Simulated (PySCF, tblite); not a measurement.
# CH₁₀FPSi₃: geometry, infrared bands and NMR shifts

What infrared bands and NMR shifts should CH₁₀FPSi₃ (`FC[Si@H]([SiH3])[SiH2]P`) show?

The runs use tblite 0.8.0 and PySCF 2.14.0, with density-fitted response routines of our own; the level of theory stands in each step. All values are computed, except where a source is named. Atoms count from 0, in the outputs and in this text.

### 1 The starting structure

16 atoms, charge 0, multiplicity 1; geometry from: force field or distance geometry start.

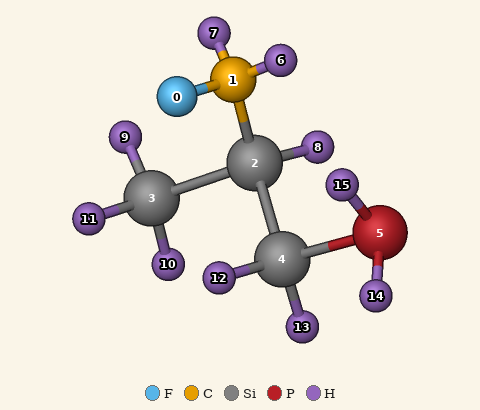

As it starts; fluorine blue, carbon amber, silicon grey, phosphorus red, hydrogen purple, atoms numbered; sticks join atoms by distance.

### 2 Optimising the geometry with GFN2-xTB

What the job is given:

```
{"job": {"kind": "relax", "xc": "GFN2-xTB", "basis": "xTB"}, "charge": 0, "multiplicity": 1}
F     -0.702900     1.166300     1.839800
C     -1.097300     1.488700     0.562300
Si    -0.711900     0.077300    -0.538400
Si    -1.866000    -1.757900     0.157300
Si     1.485900    -0.461200    -0.374400
P      2.775600     1.256600    -0.949100
H     -0.556500     2.398000     0.284000
H     -2.153200     1.728400     0.605000
H     -1.086000     0.417600    -1.948800
H     -3.329900    -1.487600     0.171000
H     -1.615000    -2.908100    -0.754200
H     -1.458200    -2.170200     1.537000
H      1.857800    -0.858300     1.006800
H      1.818300    -1.580200    -1.303100
H      4.012800     0.692900    -0.562500
H      2.618700     2.006700     0.255700
```

On the command line:

```sh
$ OMP_NUM_THREADS=1 python probes_run.py task.json out
```

The driver reads the jobs from task.json and runs them one after another.

Log:

```text
step      E/eV     max force
  0    -534.09523    2.354
  1    -534.23009    0.872
  2    -534.28905    0.344
  3    -534.30523    0.312
  4    -534.32189    0.292
  5    -534.33375    0.267
  6    -534.34315    0.248
  7    -534.35035    0.185
  8    -534.35695    0.188
  9    -534.36354    0.189
 10    -534.37017    0.261
 11    -534.37569    0.243
 12    -534.37894    0.136
 13    -534.38075    0.122
 14    -534.38232    0.090
 15    -534.38393    0.103
 16    -534.38544    0.090
 17    -534.38668    0.085
 18    -534.38777    0.097
 19    -534.38886    0.127
 20    -534.38988    0.119
 21    -534.39070    0.081
 22    -534.39144    0.090
 23    -534.39224    0.105
 24    -534.39311    0.087
 25    -534.39388    0.082
 26    -534.39443    0.057
 27    -534.39490    0.072
 28    -534.39550    0.091
 29    -534.39630    0.089
 30    -534.39719    0.110
 31    -534.39804    0.099
 32    -534.39881    0.074
 33    -534.39958    0.107
 34    -534.40044    0.112
 35    -534.40135    0.119
 36    -534.40220    0.111
 37    -534.40295    0.096
 38    -534.40350    0.072
 39    -534.40386    0.056
 40    -534.40407    0.030
 41    -534.40420    0.033
 42    -534.40435    0.042
 43    -534.40460    0.052
 44    -534.40501    0.082
 45    -534.40560    0.094
 46    -534.40622    0.069
 47    -534.40678    0.065
 48    -534.40728    0.070
 49    -534.40779    0.078
 50    -534.40827    0.078
 51    -534.40864    0.050
 52    -534.40892    0.053
 53    -534.40926    0.047
 54    -534.40972    0.070
 55    -534.41020    0.069
 56    -534.41049    0.041
 57    -534.41066    0.042
 58    -534.41081    0.038
 59    -534.41106    0.050
 60    -534.41138    0.056
 61    -534.41161    0.037
 62    -534.41169    0.018
 63    -534.41173    0.019
 64    -534.41179    0.023
 65    -534.41191    0.029
 66    -534.41208    0.036
 67    -534.41224    0.030
 68    -534.41234    0.017
 69    -534.41239    0.017
 70    -534.41245    0.023
 71    -534.41258    0.037
 72    -534.41283    0.051
 73    -534.41316    0.050
 74    -534.41340    0.028
 75    -534.41350    0.016
 76    -534.41354    0.017
 77    -534.41360    0.020
 78    -534.41369    0.025
 79    -534.41380    0.028
 80    -534.41389    0.018
 81    -534.41393    0.015
 82    -534.41396    0.013
 83    -534.41400    0.018
 84    -534.41405    0.023
 85    -534.41412    0.018
 86    -534.41417    0.017
 87    -534.41420    0.016
 88    -534.41424    0.016
 89    -534.41429    0.022
 90    -534.41435    0.020
 91    -534.41442    0.022
 92    -534.41448    0.026
 93    -534.41456    0.027
 94    -534.41470    0.035
 95    -534.41490    0.041
 96    -534.41510    0.032
 97    -534.41524    0.032
 98    -534.41537    0.038
 99    -534.41560    0.049
100    -534.41608    0.073
101    -534.41697    0.103
102    -534.41812    0.123
103    -534.41936    0.086
104    -534.41941    0.141
105    -534.42080    0.052
106    -534.42129    0.039
107    -534.42186    0.063
108    -534.42243    0.060
109    -534.42370    0.046
110    -534.42424    0.048
111    -534.42493    0.090
112    -534.42529    0.052
113    -534.42597    0.048
114    -534.42664    0.066
115    -534.42712    0.110
116    -534.42759    0.081
117    -534.42797    0.028
118    -534.42810    0.025
119    -534.42823    0.031
120    -534.42838    0.034
121    -534.42865    0.041
122    -534.42897    0.050
123    -534.42923    0.037
124    -534.42936    0.023
125    -534.42946    0.022
126    -534.42958    0.029
127    -534.42976    0.044
128    -534.42996    0.044
129    -534.43016    0.035
130    -534.43036    0.044
131    -534.43066    0.052
132    -534.43112    0.056
133    -534.43169    0.068
134    -534.43214    0.053
135    -534.43253    0.038
136    -534.43271    0.028
137    -534.43290    0.030
138    -534.43310    0.036
139    -534.43325    0.029
140    -534.43334    0.027
141    -534.43342    0.027
142    -534.43352    0.021
143    -534.43362    0.021
144    -534.43369    0.021
145    -534.43374    0.024
146    -534.43380    0.023
147    -534.43387    0.021
148    -534.43397    0.019
149    -534.43402    0.018
150    -534.43408    0.017
151    -534.43413    0.018
152    -534.43420    0.018
153    -534.43428    0.025
154    -534.43436    0.023
155    -534.43444    0.026
156    -534.43451    0.023
157    -534.43459    0.024
158    -534.43467    0.026
159    -534.43476    0.023
160    -534.43488    0.023
161    -534.43505    0.030
162    -534.43525    0.037
163    -534.43540    0.034
164    -534.43548    0.019
165    -534.43553    0.015
166    -534.43557    0.017
167    -534.43561    0.020
168    -534.43564    0.013
169    -534.43568    0.011
170    -534.43570    0.011
171    -534.43572    0.017
172    -534.43575    0.017
173    -534.43579    0.014
174    -534.43583    0.014
175    -534.43586    0.012
176    -534.43588    0.014
177    -534.43591    0.013
178    -534.43595    0.016
179    -534.43597    0.016
180    -534.43598    0.015
181    -534.43599    0.005
```

The steps of the relaxation: (not every step is listed)

| step | energy from step 0 (eV) | largest force (eV/Å) |
| --- | --- | --- |
| 0 | 0.0000 | 2.3537 |
| 1 | -0.1349 | 0.8720 |
| 2 | -0.1938 | 0.3441 |
| 3 | -0.2100 | 0.3116 |
| 4 | -0.2267 | 0.2917 |
| 5 | -0.2385 | 0.2673 |
| 6 | -0.2479 | 0.2485 |
| 7 | -0.2551 | 0.1846 |
| 8 | -0.2617 | 0.1883 |
| 24 | -0.2979 | 0.0869 |
| 40 | -0.3088 | 0.0297 |
| 56 | -0.3153 | 0.0412 |
| 72 | -0.3176 | 0.0510 |
| 88 | -0.3190 | 0.0161 |
| 104 | -0.3242 | 0.1409 |
| 120 | -0.3331 | 0.0340 |
| 136 | -0.3375 | 0.0283 |
| 152 | -0.3390 | 0.0182 |
| 168 | -0.3404 | 0.0128 |
| 176 | -0.3406 | 0.0136 |
| 177 | -0.3407 | 0.0135 |
| 178 | -0.3407 | 0.0164 |
| 179 | -0.3407 | 0.0155 |
| 180 | -0.3407 | 0.0154 |
| 181 | -0.3408 | 0.0055 |

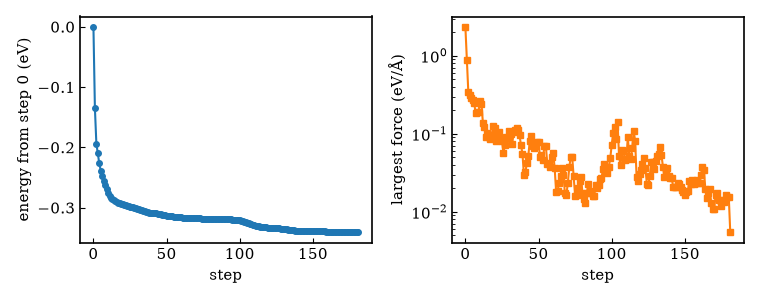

Energy and force, step by step.

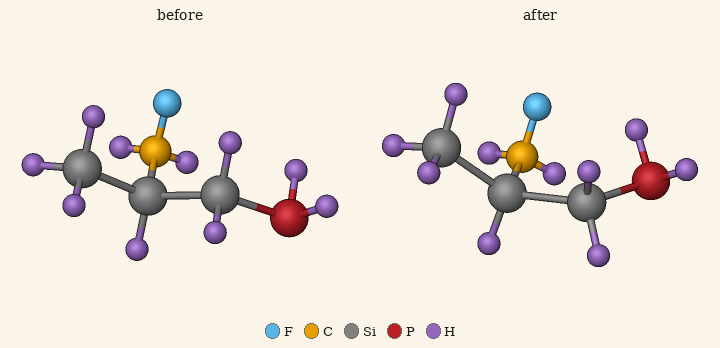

Before and after, at one scale.

Distances of close pairs at the start and the end, largest changes first:

| bond | before (Å) | after (Å) | change (Å) |
| --- | --- | --- | --- |
| C1–Si2 | 1.831 | 1.933 | +0.102 |
| Si2–Si4 | 2.269 | 2.339 | +0.070 |
| Si2–Si3 | 2.277 | 2.329 | +0.052 |
| P5–H15 | 1.428 | 1.380 | -0.048 |
| Si3–H11 | 1.497 | 1.464 | -0.033 |
| P5–H14 | 1.413 | 1.382 | -0.031 |
| Si3–H10 | 1.489 | 1.466 | -0.023 |
| Si4–H13 | 1.492 | 1.469 | -0.023 |

The final coordinates are the input of the step that follows.

### 3 Harmonic vibrations with GFN2-xTB

What the job is given:

```
{"job": {"kind": "ir", "xc": "GFN2-xTB", "basis": "xTB"}, "charge": 0, "multiplicity": 1}
F     -0.556556     1.404880     1.534649
C     -0.961727     1.529013     0.215926
Si    -0.691859    -0.166888    -0.671691
Si    -1.961141    -1.743942     0.478937
Si     1.627866    -0.447737    -0.777840
P      2.654324     1.468530    -0.214838
H     -0.357271     2.333119    -0.213903
H     -2.003001     1.857689     0.245824
H     -1.242306     0.110322    -2.015152
H     -3.398698    -1.456314     0.450298
H     -1.779603    -3.066407    -0.126271
H     -1.580089    -1.855643     1.887543
H      2.075867    -1.561743     0.074197
H      2.133289    -0.757456    -2.121783
H      3.847182     0.879011     0.159486
H      2.186121     1.482511     1.083207
```

Log:

```text
mode    cm-1     km/mol
  1      20.7      0.62
  2      31.5      0.05
  3      53.5      1.48
  4      67.1      2.81
  5      96.3      1.48
  6     104.3      5.30
  7     143.2      5.19
  8     163.3      8.31
  9     291.5     34.16
 10     349.1     10.98
 11     369.3      9.88
 12     429.8     14.56
 13     441.0     12.48
 14     461.8     17.22
 15     495.2      5.99
 16     513.3     14.53
 17     556.1    643.42
 18     604.1     68.16
 19     615.6     76.66
 20     676.8     91.28
 21     700.4     82.80
 22     717.4    202.98
 23     736.6     47.72
 24     776.5    373.43
 25     801.7     85.42
 26     807.2    179.87
 27     813.9    236.60
 28    1010.7     36.64
 29    1154.7     11.40
 30    1199.2     16.72
 31    1265.2      7.63
 32    1450.2      3.43
 33    2112.6    174.91
 34    2161.9    286.02
 35    2195.5    171.83
 36    2229.3    303.43
 37    2235.9    281.95
 38    2257.4    256.02
 39    2318.6    104.83
 40    2407.7    128.29
 41    2935.6     37.50
 42    2955.9     24.21
```

Which atoms move in the most intense modes:

| cm⁻¹ | km/mol | atoms |
| --- | --- | --- |
| 556 | 643.4 | H8 59 %, H13 21 % |
| 717 | 203.0 | H15 56 %, H13 10 % |
| 776 | 373.4 | H11 29 %, H10 25 %, H9 24 % |
| 814 | 236.6 | H9 40 %, H11 34 %, H10 11 % |
| 2162 | 286.0 | H12 93 % |
| 2229 | 303.4 | H9 96 % |
| 2236 | 281.9 | H10 97 % |
| 2257 | 256.0 | H11 96 % |

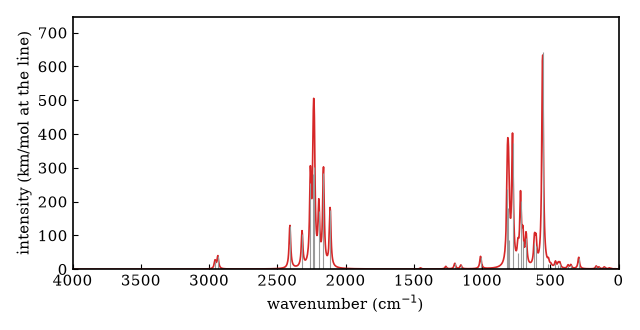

The infrared spectrum from these modes, unscaled. Lines are broadened to a width of 14 cm⁻¹ (Lorentzian).

### 4 Shielding tensors: PBE0/pcSseg-1

The job, as its differences from that of step 3:

```diff
@@ -1,2 +1,2 @@
-{"job": {"kind": "ir", "xc": "GFN2-xTB", "basis": "xTB"}, "charge": 0, "multiplicity": 1}
+{"job": {"kind": "nmr", "xc": "PBE0", "basis": "pcSseg-1"}, "charge": 0, "multiplicity": 1}
 F     -0.556556     1.404880     1.534649
```

Level: GIAO PBE0/pcSseg-1 NMR shielding, non-relativistic, gas phase.

Log:

```text
coarse grid: 14872 points
cycle   1  E = -1352.9999029878  dE =  7.900e-02  |g| = 4.341e-01  |ddm| = 3.469e+00
cycle   2  E = -1352.9795726150  dE =  2.033e-02  |g| = 5.935e-01  |ddm| = 8.130e-01
cycle   3  E = -1353.0328942758  dE = -5.332e-02  |g| = 4.727e-02  |ddm| = 4.881e-01
cycle   4  E = -1353.0332109968  dE = -3.167e-04  |g| = 1.972e-02  |ddm| = 5.459e-02
cycle   5  E = -1353.0333109495  dE = -9.995e-05  |g| = 4.785e-03  |ddm| = 2.735e-02
cycle   6  E = -1353.0333170568  dE = -6.107e-06  |g| = 8.368e-04  |ddm| = 6.969e-03
final grid: 124240 points
cycle   7  E = -1353.0729550860  dE = -2.376e-05  |g| = 6.288e-03  |ddm| = 2.228e-02
cycle   8  E = -1353.0729490684  dE =  6.018e-06  |g| = 8.435e-03  |ddm| = 1.125e-02
cycle   9  E = -1353.0729635587  dE = -1.449e-05  |g| = 7.453e-04  |ddm| = 5.977e-03
cycle  10  E = -1353.0729636402  dE = -8.145e-08  |g| = 2.201e-04  |ddm| = 8.787e-04
cycle  11  E = -1353.0729636490  dE = -8.823e-09  |g| = 3.830e-05  |ddm| = 2.544e-04
cycle  12  E = -1353.0729636494  dE = -3.397e-10  |g| = 1.166e-05  |ddm| = 6.568e-05
converged SCF energy = -1353.0729636494

GIAO shielding tensors (ppm)
atom      isotropic    diamagn.    paramagn.     s11        s22        s33       span
  0 F      458.554     476.277     -17.723    398.435    479.075    498.151     99.716
  1 C      108.181     248.324    -140.142     55.841     84.962    183.741    127.900
  2 Si     433.328     881.173    -447.845    397.389    436.376    466.219     68.830
  3 Si     463.086     879.788    -416.702    445.105    466.923    477.230     32.125
  4 Si     438.554     880.999    -442.446    413.771    433.019    468.871     55.099
  5 P      629.656     967.739    -338.083    562.243    610.301    716.424    154.181
  6 H       26.517      30.556      -4.039     24.365     25.474     29.712      5.347
  7 H       26.616      29.602      -2.986     22.334     26.321     31.192      8.857
  8 H       27.828      29.682      -1.854     24.501     25.441     33.543      9.042
  9 H       28.021      28.572      -0.551     24.441     25.459     34.164      9.723
 10 H       28.240      28.664      -0.424     24.478     26.183     34.058      9.580
 11 H       28.032      29.032      -1.000     24.456     26.558     33.083      8.627
 12 H       27.372      30.089      -2.717     22.990     25.976     33.150     10.160
 13 H       27.695      29.424      -1.729     23.822     25.625     33.637      9.815
 14 H       30.369      29.632       0.736     24.729     26.742     39.634     14.905
 15 H       30.344      31.532      -1.188     23.967     29.177     37.887     13.920
```

It took 48 s on 1 thread of Arm Neoverse N1, shared host; peak memory 0.82 GiB.

The references, computed at this level on geometries of the same kind, shield at (ppm): 1H TMS 31.72, 13C TMS 186.9, 29Si TMS 349.2, 19F CFCl3 170.9, 31P H3PO4 318.4. Their shielding less the atom's gives the shift. The references are single molecules in the gas phase. Atoms listed in one row are averaged.

| atoms | environment | σ (ppm) | δ (ppm) | δ scaled to CDCl3 |
| --- | --- | --- | --- | --- |
| C1 | sp3 CH2 bonded to F and Si | 108.2 | 78.7 | 74.9 |
| H6 | hydrogen on an sp3 CH2 bonded to F and Si | 26.52 | 5.20 | 5.01 |
| H7 | hydrogen on an sp3 CH2 bonded to F and Si | 26.62 | 5.10 | 4.91 |
| H12 | hydrogen on a silicon bonded to P, Si | 27.37 | 4.34 | – |
| H13 | hydrogen on a silicon bonded to P, Si | 27.69 | 4.02 | – |
| H8 | hydrogen on a silicon bonded to C, 2 Si | 27.83 | 3.89 | – |
| H9, H10, H11 | hydrogen on a silicon bonded to Si | 28.10 | 3.62 | – |
| H14, H15 | hydrogen on a phosphorus bonded to Si | 30.36 | 1.36 | – |
| F0 | fluorine on an sp3 carbon | 458.6 | -287.6 | – |
| Si2 | silicon bonded to C, 2 Si, H | 433.3 | -84.2 | – |
| Si4 | silicon bonded to P, Si, 2 H | 438.6 | -89.4 | – |
| Si3 | silicon bonded to Si, 3 H | 463.1 | -113.9 | – |
| P5 | phosphorus bonded to Si, 2 H | 629.7 | -311.3 | – |

The scaled column applies a straight-line fit of computed shieldings to shifts measured in CDCl3, and one for carbons that bear F (root-mean-square error 0.16 ppm for H, 1.9 ppm for C).

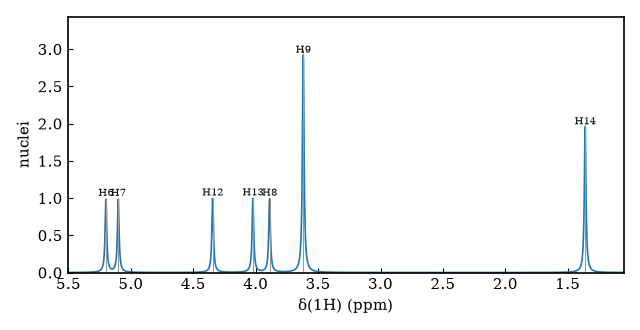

1H lines at the computed shifts, without couplings. Lines are broadened to a width of 0.02 ppm (Lorentzian).

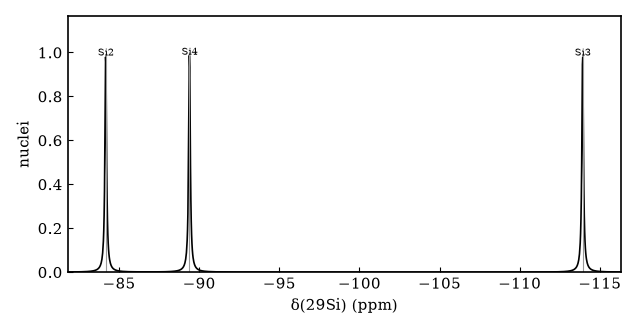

29Si lines at the computed shifts, without couplings. Lines are broadened to a width of 0.12 ppm (Lorentzian).

The run also stored atomic charges by several schemes (e):

| atoms | Mulliken | IAO | Hirshfeld | ESP fit |
| --- | --- | --- | --- | --- |
| F0 | -0.35 | -0.33 | -0.12 | -0.24 |
| C1 | -0.14 | -0.21 | -0.07 | 0.03 |
| Si2 | 0.07 | 0.29 | 0.18 | 0.08 |
| Si3 | 0.26 | 0.31 | 0.22 | 0.27 |
| Si4 | 0.17 | 0.28 | 0.19 | 0.25 |
| P5 | -0.23 | -0.09 | -0.02 | -0.38 |

Hirshfeld charges:

F0 -0.12; C1 -0.07; Si2 0.18; Si3 0.22; Si4 0.19; P5 -0.02; H6 0.04; H7 0.04; H8 -0.07; H9 -0.07; H10 -0.08; H11 -0.07; H12 -0.08; H13 -0.08; H14 0.00; H15 -0.01

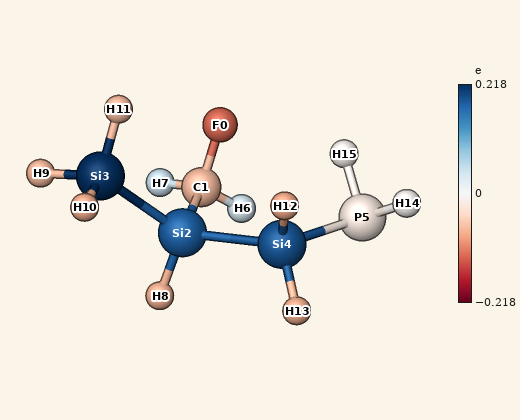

Hirshfeld charges, as colours on the atoms.

Mayer bond orders: F0–C1 0.83, C1–Si2 0.89, Si2–Si3 0.91, Si2–Si4 0.86, Si4–P5 1.00.

### 5 Outcome

| quantity | value |
| --- | --- |
| strongest single infrared mode (GFN2-xTB) | 556 cm⁻¹, 643 km/mol |
| zero-point energy (GFN2-xTB) | 59.7 kcal/mol |
| 13C shifts against TMS (PBE0/pcSseg-1) | 78.7 ppm |
| 1H shifts against TMS (PBE0/pcSseg-1) | 5.20, 5.10, 4.34, 4.02, 3.89, 3.62, 1.36 ppm |
| 19F shifts against CFCl3 (PBE0/pcSseg-1) | -287.6 ppm |
| 29Si shifts against TMS (PBE0/pcSseg-1) | -84.2, -89.4, -113.9 ppm |
| 31P shifts against H3PO4 (PBE0/pcSseg-1) | -311.3 ppm |

The optimisation took 181 steps and gained 0.341 eV; among the bonded pairs, C1–Si2 changed most, from 1.831 to 1.933 Å. All 42 modes are real, so the xTB geometry is a minimum. The strongest single mode, at 556 cm⁻¹, moves mainly H8. Unscaled tight-binding wavenumbers are off by several per cent, some by more. Its intensities can rank the bands wrongly. At PBE0/pcSseg-1: The widest tensor belongs to P5: span 154 ppm, with a paramagnetic part of -338 ppm.
